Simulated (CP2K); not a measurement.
**PM3 run of AlClF2 (SMILES [F][Al]([F])[Cl])**

Aim: the vertical singlet–triplet gap of AlClF2 at PM3, from 2 runs. 

The calculation is run with CP2K 2026.2.

5 further runs of the same task are left out: 2 that didn't finish, 3 set aside as unsound or not needed.

**1. The system as given**

AlClF2 has 4 atoms, charge 0, and is taken as a singlet. As SMILES, `[F][Al]([F])[Cl]`. The coordinates come from a PBE0-D4/def2-TZVP relaxation.

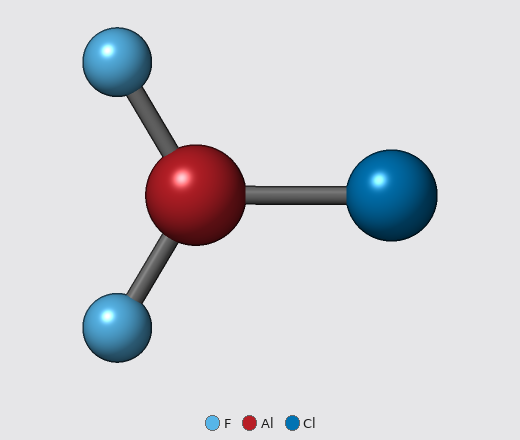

The structure, seen from a chosen angle (fluorine blue, aluminium red, chlorine blue).

**2. A single-point energy at PM3**

File mol.inp:

```
&GLOBAL
    PROJECT mol
    RUN_TYPE ENERGY
    PRINT_LEVEL MEDIUM
&END GLOBAL

&FORCE_EVAL
    METHOD QUICKSTEP
    &DFT
        &QS
            METHOD PM3
            EPS_DEFAULT 1.0E-10
            &SE
                &COULOMB
                    CUTOFF [angstrom] 50
                    RC_RANGE [angstrom] 0
                &END COULOMB
                &EXCHANGE
                    CUTOFF [angstrom] 50
                    RC_RANGE [angstrom] 0
                &END EXCHANGE
            &END SE
        &END QS
        &POISSON
            PERIODIC NONE
            POISSON_SOLVER ANALYTIC
        &END POISSON
        &SCF
            SCF_GUESS ATOMIC
            EPS_SCF 1.0E-07
            MAX_SCF 40
            &OT
                MINIMIZER CG
                PRECONDITIONER FULL_SINGLE_INVERSE
            &END OT
            &OUTER_SCF
                EPS_SCF 1.0E-07
                MAX_SCF 8
            &END OUTER_SCF
        &END SCF
        &PRINT
            &MOMENTS
                PERIODIC F
                REFERENCE COM
                MAX_MOMENT 1
            &END MOMENTS
            &MO_CUBES
                NLUMO 5
                NHOMO -1
                WRITE_CUBE F
            &END MO_CUBES
            &HIRSHFELD OFF
            &END HIRSHFELD
        &END PRINT
    &END DFT
    &SUBSYS
        &CELL
            ABC 14.3 14.6 14.2
            PERIODIC NONE
        &END CELL
        &COORD
            UNIT bohr
            F      1.8844349     1.3639287     2.1725047
            Al     0.1309202    -0.0959036     0.1012326
            F      0.5168212    -3.1252669    -0.3111623
            Cl    -2.5321952     1.8572417    -1.9625940
        &END COORD
        &TOPOLOGY
            &CENTER_COORDINATES
            &END CENTER_COORDINATES
        &END TOPOLOGY
    &END SUBSYS
&END FORCE_EVAL
```

Started as:

```sh
OMP_NUM_THREADS=1 cp2k.psmp mol.inp > mol.out
```

What it wrote:

```text
CP2K| version string:                                       CP2K version 2026.2
[...]
 GLOBAL| Method name                                                        CP2K
[...]
 GLOBAL| Run type                                                         ENERGY
[...]
                             - Atoms:                                          4
[...]
                             - Spherical basis functions:                     16
[...]
 Number of electrons:                                                         24
[...]
     1 OT CG       0.80E-01    0.0     0.46254390       -43.7305634004 -4.37E+01
[...]
     8 OT CG       0.19E+00    0.0     0.00000010       -46.0670781429 -1.03E-12
  *** SCF run converged in     8 steps ***
  Core-core repulsion energy [eV]:                           1004.23626951724293
  Core Hamiltonian energy [eV]:                             -2124.88278731752598
  Two-electron integral energy [eV]:                         -265.80485739273712
  Electronic energy [eV]:                                   -2257.78521601389502
  Total energy [eV]:                                        -1253.54894649665175
  Atomic reference energy [eV]:                              1243.43648238354353
  Heat of formation [kcal/mol]:                              -233.19898085500526
[...]
 SE_DIPOLE| Moment [Debye]         -0.81873454       0.59998436      -0.63355113
 SE_DIPOLE| Derivative [a.u.]       0.00000000       0.00000000       0.00000000
 *** WARNING in qs_scf_post_se.F:140 :: Printing of MO cube files not ***
 *** implemented for Semi-Empirical method.                           ***
 ENERGY| Total FORCE_EVAL ( QS ) energy [hartree]            -46.067078142908279
[...]
```

Run time: 0.68 s. Hardware: 1 thread of Arm Neoverse V1, shared host.

**3. The triplet**

File job.inp:

```
&GLOBAL
  PROJECT job
  RUN_TYPE ENERGY
  PRINT_LEVEL MEDIUM
&END GLOBAL

&FORCE_EVAL
  METHOD QUICKSTEP
  &DFT
    MULTIPLICITY 3
    UNRESTRICTED_KOHN_SHAM T
    &QS
      METHOD PM3
      EPS_DEFAULT 1.0E-10
      &SE
        &COULOMB
          CUTOFF [angstrom] 50
          RC_RANGE [angstrom] 0
        &END COULOMB
        &EXCHANGE
          CUTOFF [angstrom] 50
          RC_RANGE [angstrom] 0
        &END EXCHANGE
      &END SE
    &END QS
    &POISSON
      PERIODIC NONE
      POISSON_SOLVER ANALYTIC
    &END POISSON
    &SCF
      SCF_GUESS ATOMIC
      EPS_SCF 1.0E-07
      MAX_SCF 40
      &OT
        MINIMIZER CG
        PRECONDITIONER FULL_SINGLE_INVERSE
      &END OT
      &OUTER_SCF
        EPS_SCF 1.0E-07
        MAX_SCF 8
      &END OUTER_SCF
    &END SCF
    &PRINT
      &MOMENTS
        PERIODIC F
        REFERENCE COM
        MAX_MOMENT 1
      &END MOMENTS
      &MO_CUBES
        NLUMO 5
        NHOMO -1
        WRITE_CUBE F
      &END MO_CUBES
      &HIRSHFELD OFF
      &END HIRSHFELD
    &END PRINT
  &END DFT
  &SUBSYS
    &CELL
      ABC 14.3 14.6 14.2
      PERIODIC NONE
    &END CELL
    &COORD
      UNIT bohr
      F      1.8844349     1.3639287     2.1725047
      Al     0.1309202    -0.0959036     0.1012326
      F      0.5168212    -3.1252669    -0.3111623
      Cl    -2.5321952     1.8572417    -1.9625940
    &END COORD
    &TOPOLOGY
      &CENTER_COORDINATES
      &END CENTER_COORDINATES
    &END TOPOLOGY
  &END SUBSYS
&END FORCE_EVAL
```

Started as:

```sh
OMP_NUM_THREADS=1 cp2k.psmp -i job.inp -o job.out
```

What it wrote:

```text
CP2K| version string:                                       CP2K version 2026.2
[...]
 GLOBAL| Method name                                                        CP2K
[...]
 GLOBAL| Run type                                                         ENERGY
[...]
                             - Atoms:                                          4
[...]
                             - Spherical basis functions:                     16
[...]
 Number of electrons:                                                         13
[...]
     1 OT CG       0.80E-01    0.0     0.23319899       -43.4214636264 -4.34E+01
[...]
    22 OT CG       0.18E+00    0.0     0.00000005       -45.9529428555 -5.12E-13
  *** SCF run converged in    22 steps ***
  Core-core repulsion energy [eV]:                           1004.23626951724293
  Core Hamiltonian energy [eV]:                             -2106.39778178893221
  Two-electron integral energy [eV]:                         -296.56331021775799
  Electronic energy [eV]:                                   -2254.67943689781123
  Total energy [eV]:                                        -1250.44316738056818
  Atomic reference energy [eV]:                              1243.43648238354353
  Heat of formation [kcal/mol]:                              -161.57800731873277
[...]
 SE_DIPOLE| Moment [Debye]          4.12834172      -3.02712313       3.19826876
 SE_DIPOLE| Derivative [a.u.]       0.00000000       0.00000000       0.00000000
 *** WARNING in qs_scf_post_se.F:140 :: Printing of MO cube files not ***
 *** implemented for Semi-Empirical method.                           ***
 ENERGY| Total FORCE_EVAL ( QS ) energy [hartree]            -45.952942855542688
[...]
```

Wall time 2.8 s (1 thread of Arm Neoverse V1, shared host).

**4. Summary of results**

Level: PM3.

```
                                        quantity            value
                           singlet: total energy     -46.06708 Eh
                          singlet: dipole moment           1.20 D
                      singlet: heat of formation  -233.2 kcal/mol
                           triplet: total energy     -45.95294 Eh
                          triplet: dipole moment           6.04 D
                      triplet: heat of formation  -161.6 kcal/mol
vertical energy of the triplet above the singlet         3.106 eV
```

What this shows: At this shape the triplet lies 3.11 eV (72 kcal/mol) above the singlet.
